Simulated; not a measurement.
**Frequency calculation, with input and output: SnH3O2**

SnH3O2, multiplicity 2, SMILES [OH][SnH][OH], computed with HF/STO-3G, UHF.

The geometry was optimised with HF/STO-3G. Figures and captions count atoms from 1; the log counts them from 0 in places.

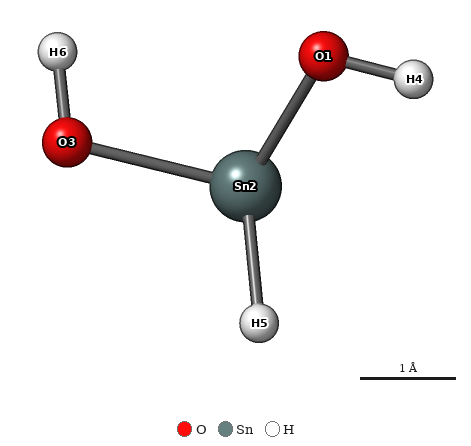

*The structure as given in the input (ball-and-stick view, seen at a tilt; atoms are numbered from 1 in the order of the input). Sticks mark near contacts.*

Bond lengths as drawn: H–O 0.99 Å, H–Sn 1.64 Å and O–Sn 1.94 to 1.95 Å.

**Input**
```yaml
crystal:
  periodic: [false, false, false]
  atoms:
    - {symbol: O, position_ang: [-1.233008, -0.737146, -0.255794]}
    - {symbol: Sn, position_ang: [0.414940, 0.244818, -0.582028]}
    - {symbol: O, position_ang: [1.314052, 0.051360, 1.127314]}
    - {symbol: H, position_ang: [-1.859675, -0.551443, -0.996416]}
    - {symbol: H, position_ang: [0.056571, 1.839263, -0.686000]}
    - {symbol: H, position_ang: [1.349020, -0.910652, 1.346824]}
basis:
  gaussian:
    orbitals: STO-3G
magnetization:
  spin_polarized: true
  initial_magnetization: 1
hamiltonian:
  xc: hf
phonons:
  temperatures: {t_min: 298.15, t_max: 298.15, t_step: 1}
```

Run on 1 thread of Arm Neoverse V1, 112 GiB of memory available, shared host.

Run as:
```bash
dft run in.yaml --threads 1 --pin off --max-ram 3480MiB --events-out events.jsonl --progress --plain --runs-dir runs
```

**Output**
```
Functional definition: HF
  name "HF"
  exchange = exact_x
  correlation = 0
583 factors; integrals over basis functions are off by at most 1.1e-5 eV
mean field evaluation 1: about -166331.6272 eV, gradient 2.0e1 eV
mean field evaluation 2: about -166331.7083 eV, gradient 2.0e1 eV
mean field evaluation 4: about -166334.8565 eV, gradient 1.4e0 eV
mean field evaluation 8: about -166334.9021 eV, gradient 4.2e-4 eV
mean field -166334.89838155 eV, -6112.6947696785 hartree, gradient 2.3e-5 eV, S^2 0.757048; 0 other end points of the search recorded, 0 dependent functions left out
the calculation of the forces begins
reference -166334.89838155 eV, -6112.6947696785 hartree; 35, 34 occupied and 5, 6 virtual orbitals, 583 factors
these checks for a lower state are left out or cut short: stability, starts, cluster_reference, orbital_swaps, neighbouring_geometries, increment
583 factors; integrals over basis functions are off by at most 1.1e-5 eV
mean field evaluation 16: about -166334.8978 eV, gradient 1.9e-1 eV
mean field -166334.89824238 eV, -6112.6947645640 hartree, gradient 5.7e-6 eV, S^2 0.757029; 0 other end points of the search recorded, 0 dependent functions left out
[... from here on the field's lines of each further geometry are left out, up to the last ...]
the calculation of the forces begins
reference -166334.89836318 eV, -6112.6947690035 hartree; 35, 34 occupied and 5, 6 virtual orbitals, 583 factors
these checks for a lower state are left out or cut short: stability, starts, cluster_reference, orbital_swaps, neighbouring_geometries, increment
583 factors; integrals over basis functions are off by at most 1.1e-5 eV
mean field -166334.89835494 eV, -6112.6947687005 hartree, gradient 5.7e-6 eV, S^2 0.757047; 0 other end points of the search recorded, 0 dependent functions left out
the calculation of the forces begins
reference -166334.89835494 eV, -6112.6947687005 hartree; 35, 34 occupied and 5, 6 virtual orbitals, 583 factors
Total energy: -166334.89838155 eV, -6112.6947696785 hartree
Atom 0 at    -1.233008    -0.737146    -0.255794 Å, force     0.000075    -0.000127     0.000190 eV/Å
Atom 1 at     0.414940     0.244818    -0.582028 Å, force     0.000038     0.001754    -0.001569 eV/Å
Atom 2 at     1.314052     0.051360     1.127314 Å, force    -0.000331    -0.001849    -0.000205 eV/Å
Atom 3 at    -1.859675    -0.551443    -0.996416 Å, force    -0.000344     0.000015     0.000004 eV/Å
Atom 4 at     0.056571     1.839263    -0.686000 Å, force    -0.000203    -0.000275    -0.000100 eV/Å
Atom 5 at     1.349020    -0.910652     1.346824 Å, force     0.000764     0.000481     0.001680 eV/Å
Dipole moment:     0.086953    -0.085242    -0.586000 e Å
Vibrations: 143.44 171.10 242.88 640.87 647.90 669.00 695.75 1104.85 1145.98 2232.26 4214.82 4222.80 cm⁻¹, zero-point energy 1.000035 eV
```

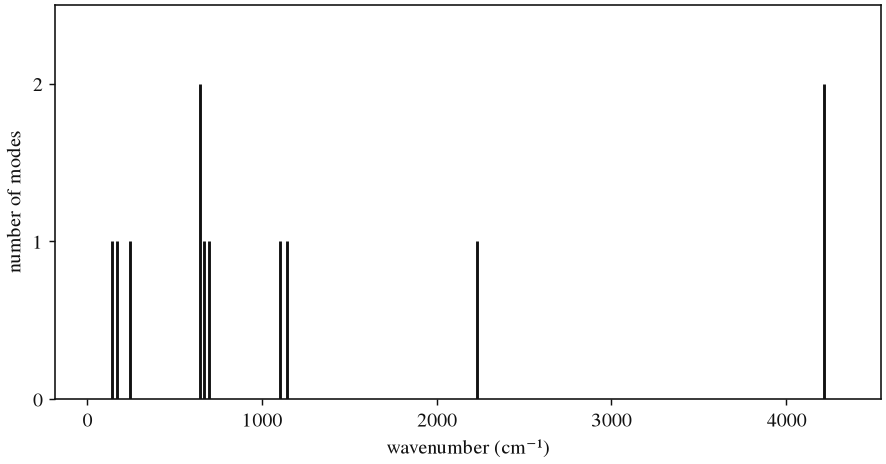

*Harmonic vibrational wavenumbers from the force constants; neighbouring modes closer than 19 cm⁻¹ are counted in one stick.*

12 modes from 143 to 4223 cm⁻¹, none imaginary.

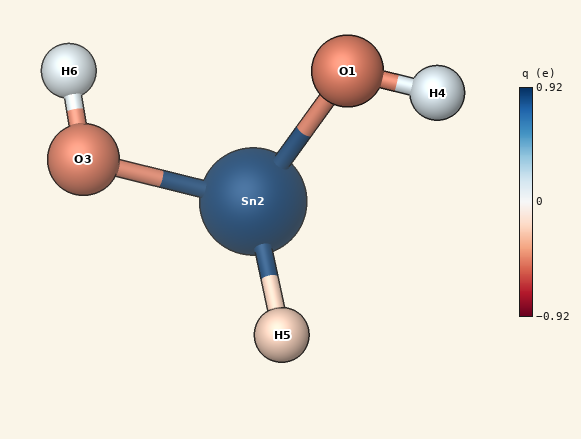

*Mulliken charges, as the colour of each atom (ball-and-stick view, seen on its broad side; atoms are numbered from 1 in the order of the input; Mulliken charges depend strongly on the basis).*

By element: O −0.46, Sn +0.88 and H −0.20 to +0.13 e.

**Results in brief**

- outcome: converged
- total energy: −6112.694770 hartree
- basis functions: 40
- largest force: 0.002 eV/Å
- ⟨S²⟩: 0.757
- zero-point energy: 0.036751 hartree
- dipole moment: 2.87 D
- wavenumbers, lowest and highest: 143 and 4223 cm⁻¹
- wall time: 42 s
- peak memory: 0.12 GiB
